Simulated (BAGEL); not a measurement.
# [K2H2S2]+ ((KSH)2 ring) at 3 levels

Aim: a comparison of 3 runs (UHF/STO-3G, ROHF/6-31G*, UHF/6-31G*) of [K2H2S2]+ ((KSH)2 ring). 

The results are computed with BAGEL 1.2.2.

16 further runs of the same task are left out: 16 set aside as unsound or not needed.

### Step 1. The structure to begin with

The species is [K2H2S2]+ (6 atoms), meant as a doublet with charge +1. The shape comes from GFN2-xTB, which is rough for such elements, and wasn't checked as a minimum. That shape belongs to the parent species and isn't relaxed for this state.

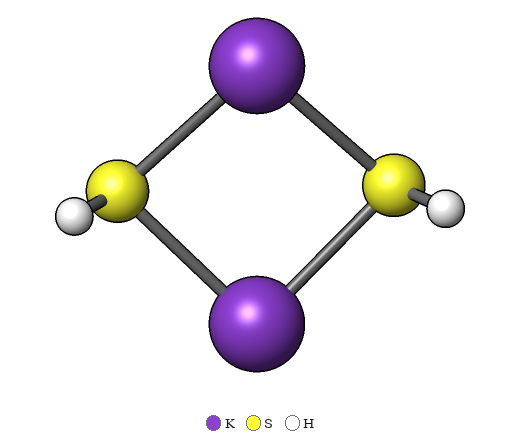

Viewed from a chosen angle; potassium purple, sulfur yellow, hydrogen white.

### Step 2. The energy at UHF/STO-3G (density fitting with qzvpp-jkfit) (run 1)

job.json

```json
{ "bagel": [

{
  "title": "molecule",
  "basis": "sto-3g",
  "df_basis": "qzvpp-jkfit",
  "angstrom": "true",
  "geometry": [
    { "atom": "K", "xyz": [    0.930940,   -1.589830,    1.068310 ] },
    { "atom": "S", "xyz": [   -1.954730,   -0.871920,    0.477260 ] },
    { "atom": "K", "xyz": [   -0.970830,    1.379220,   -1.305140 ] },
    { "atom": "S", "xyz": [    1.839570,    0.246350,   -1.167620 ] },
    { "atom": "H", "xyz": [   -2.472070,   -0.331820,    1.567490 ] },
    { "atom": "H", "xyz": [    2.627110,    1.168000,   -0.640300 ] }
  ]
},
{ "title": "uhf", "charge": 1, "nopen": 1 },
{ "title": "print", "file": "orbitals.molden", "orbitals": "true" }

]}
```

On the command line:

```sh
BAGEL_NUM_THREADS=1 BAGEL job.json > job.out
```

The program printed:

```text
* using 1 threads per process

  ===============================================================
  ===============================================================

  *** Geometry ***

  { "atom" : "K", "xyz" : [      1.759222,     -3.004343,      2.018813 ] },
  { "atom" : "S", "xyz" : [     -3.693904,     -1.647690,      0.901891 ] },
  { "atom" : "K", "xyz" : [     -1.834603,      2.606348,     -2.466357 ] },
  { "atom" : "S", "xyz" : [      3.476283,      0.465534,     -2.206482 ] },
  { "atom" : "H", "xyz" : [     -4.671535,     -0.627049,      2.962127 ] },
  { "atom" : "H", "xyz" : [      4.964518,      2.207200,     -1.209992 ] },

  Number of auxiliary basis functions:      612

  Since a DF basis is specified, we compute 2- and 3-index integrals:
    o Being stored without compression. Storage requirement is 0.010 GB

  Number of basis functions:       46
  Number of electrons      :       72

    * METHOD: MOLECULE                             0.24

  *** Open-shell HF ***

  === Nuclear Repulsion ===
   315.8860428270

      * DIIS with orbital gradients will be used.

  === UHF iteration (sto-3g) ===
      0      -1973.64358755          0.00952462           0.10
      1      -1973.67919667          0.00169073           0.09
      2      -1973.68333385          0.00057470           0.09
[... 20 lines of this table left out ...]
     23      -1973.68533978          0.00000001           0.09
    * SCF iteration converged.

    * S^2 (UHF) is 0.8934

    * Permanent dipole moment:
           (   -0.109723,    -0.551436,    -0.596728) a.u.

    * METHOD: UHF                                  2.31

    * METHOD: PRINT                                0.00

  ===============================================================
```

Run time: 2.8 s. Hardware: 1 thread of AMD EPYC 9R45 (Zen 5), shared host; peak memory 0.1 GiB.

### Step 3. The energy at ROHF/6-31G(d) (density fitting with qzvpp-jkfit, spherical functions) (run 2)

input.json

```json
{ "bagel": [

{
  "title": "molecule",
  "basis": "6-31gs.json",
  "df_basis": "qzvpp-jkfit",
  "angstrom": "true",
  "geometry": [
    { "atom": "K", "xyz": [       0.930940,      -1.589830,       1.068310 ] },
    { "atom": "S", "xyz": [      -1.954730,      -0.871920,       0.477260 ] },
    { "atom": "K", "xyz": [      -0.970830,       1.379220,      -1.305140 ] },
    { "atom": "S", "xyz": [       1.839570,       0.246350,      -1.167620 ] },
    { "atom": "H", "xyz": [      -2.472070,      -0.331820,       1.567490 ] },
    { "atom": "H", "xyz": [       2.627110,       1.168000,      -0.640300 ] }
  ]
},

{
  "title": "rohf",
  "charge": 1,
  "nopen": 1
},

{
  "title": "print",
  "file": "orbitals.molden",
  "orbitals": "true"
}

]}
```

The basis set 6-31G* is read from a file made from the Basis Set Exchange's data (not shown).

On the command line:

```sh
BAGEL_NUM_THREADS=1 BAGEL input.json > input.out
```

The program printed:

```text
* using 1 threads per process

  ===============================================================
  ===============================================================

  *** Geometry ***

  { "atom" : "K", "xyz" : [      1.759222,     -3.004343,      2.018813 ] },
  { "atom" : "S", "xyz" : [     -3.693904,     -1.647690,      0.901891 ] },
  { "atom" : "K", "xyz" : [     -1.834603,      2.606348,     -2.466357 ] },
  { "atom" : "S", "xyz" : [      3.476283,      0.465534,     -2.206482 ] },
  { "atom" : "H", "xyz" : [     -4.671535,     -0.627049,      2.962127 ] },
  { "atom" : "H", "xyz" : [      4.964518,      2.207200,     -1.209992 ] },

  Number of auxiliary basis functions:      612

  Since a DF basis is specified, we compute 2- and 3-index integrals:
    o Being stored without compression. Storage requirement is 0.053 GB

  Number of basis functions:      104
  Number of electrons      :       72

    * METHOD: MOLECULE                             0.41

  *** Open-shell HF ***

  === Nuclear Repulsion ===
   315.8860428270

      * DIIS with orbital gradients will be used.

  === ROHF iteration (6-31gs.json) ===
      0      -1994.26632943          0.01162991           0.23
      1      -1994.30527291          0.00314280           0.23
      2      -1994.30767716          0.00108362           0.23
[... 34 lines of this table left out ...]
     37      -1994.30812254          0.00000001           0.23
    * SCF iteration converged.

    * S^2 (ROHF) is 0.7500

    * Permanent dipole moment:
           (   -0.146865,    -0.796844,    -0.874158) a.u.

    * METHOD: ROHF                                 9.04

    * METHOD: PRINT                                0.02

  ===============================================================
```

Run time: 9.9 s. Hardware: 1 thread of AMD EPYC 9R45 (Zen 5), shared host; peak memory 0.2 GiB.

### Step 4. A single-point energy at UHF/6-31G(d) (density fitting with qzvpp-jkfit, spherical functions) (run 3)

calc.json

```json
{ "bagel": [

{
  "title": "molecule",
  "basis": "6-31gs.json",
  "df_basis": "qzvpp-jkfit",
  "angstrom": true,
  "geometry": [
    { "atom": "K", "xyz": [    0.930940,   -1.589830,    1.068310 ] },
    { "atom": "S", "xyz": [   -1.954730,   -0.871920,    0.477260 ] },
    { "atom": "K", "xyz": [   -0.970830,    1.379220,   -1.305140 ] },
    { "atom": "S", "xyz": [    1.839570,    0.246350,   -1.167620 ] },
    { "atom": "H", "xyz": [   -2.472070,   -0.331820,    1.567490 ] },
    { "atom": "H", "xyz": [    2.627110,    1.168000,   -0.640300 ] }
  ]
},
{
  "title": "uhf",
  "charge": 1,
  "nopen": 1
},
{
  "title": "print",
  "file": "orbitals.molden",
  "orbitals": true
}

]}
```

The basis set 6-31G* is read from a file made from the Basis Set Exchange's data (not shown).

On the command line:

```sh
BAGEL_NUM_THREADS=1 BAGEL calc.json > calc.out
```

The program printed:

```text
* using 1 threads per process

  ===============================================================
  ===============================================================

  *** Geometry ***

  { "atom" : "K", "xyz" : [      1.759222,     -3.004343,      2.018813 ] },
  { "atom" : "S", "xyz" : [     -3.693904,     -1.647690,      0.901891 ] },
  { "atom" : "K", "xyz" : [     -1.834603,      2.606348,     -2.466357 ] },
  { "atom" : "S", "xyz" : [      3.476283,      0.465534,     -2.206482 ] },
  { "atom" : "H", "xyz" : [     -4.671535,     -0.627049,      2.962127 ] },
  { "atom" : "H", "xyz" : [      4.964518,      2.207200,     -1.209992 ] },

  Number of auxiliary basis functions:      612

  Since a DF basis is specified, we compute 2- and 3-index integrals:
    o Being stored without compression. Storage requirement is 0.053 GB

  Number of basis functions:      104
  Number of electrons      :       72

    * METHOD: MOLECULE                             0.41

  *** Open-shell HF ***

  === Nuclear Repulsion ===
   315.8860428270

      * DIIS with orbital gradients will be used.

  === UHF iteration (6-31gs.json) ===
      0      -1994.26632943          0.01162991           0.25
      1      -1994.31119783          0.00318507           0.24
      2      -1994.31663032          0.00113319           0.24
[... 23 lines of this table left out ...]
     26      -1994.31825032          0.00000001           0.23
    * SCF iteration converged.

    * S^2 (UHF) is 0.8227

    * Permanent dipole moment:
           (   -0.133171,    -0.717258,    -0.785787) a.u.

    * METHOD: UHF                                  6.42

    * METHOD: PRINT                                0.02

  ===============================================================
```

Wall time 7.2 s (1 thread of AMD EPYC 9R45 (Zen 5), shared host); peak memory 0.2 GiB.

### Step 5. All runs side by side

| run | level | energy (Eh) | ⟨S²⟩ | wall time |
| --- | --- | --- | --- | --- |
| 1 | UHF/STO-3G (density fitting with qzvpp-jkfit) | -1973.685340 | 0.893 | 2.8 s |
| 2 | ROHF/6-31G* (density fitting with qzvpp-jkfit, spherical functions) | -1994.308123 | 0.750 | 9.9 s |
| 3 | UHF/6-31G* (density fitting with qzvpp-jkfit, spherical functions) | -1994.318250 | 0.823 | 7.2 s |

### Step 6. Summary of results

| quantity | value |
| --- | --- |
| run 3: total energy | -1994.31825 Eh |
| run 3: ⟨S²⟩ | 0.823 |

What this shows: In run 1 the basis is minimal, so the values are rough. Spin contamination of the reference: run 1 ⟨S²⟩ = 0.89. All runs together took 20 s, the longest 9.9 s.
